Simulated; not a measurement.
# Structure: Puckered SnSe 3 layers

Puckered SnSe 3 layers; a = 4.311 Å and b = 4.232 Å in the plane. Cell and atoms were relaxed with PBE with D3(BJ) dispersion.

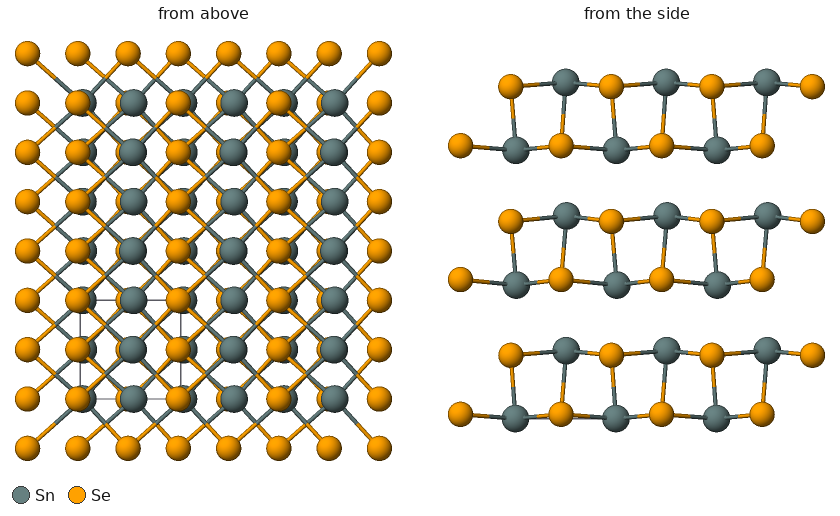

Three layers lie on one another. The gap between them, from the highest nuclei of one to the lowest of the next, measures 2.82 Å, and no bonds cross it. The closest atoms on its two sides are 3.54 Å apart. Around each Sn lie five Se, at the corners of a distorted square pyramid, 2.72–3.20 Å away.

The run (cell relaxation, PBE-D3(BJ), SnSe, 12 atoms, k-mesh 8×8×1, cutoff 420 eV) took 19 min on 4 threads of Arm Neoverse V1, shared host.
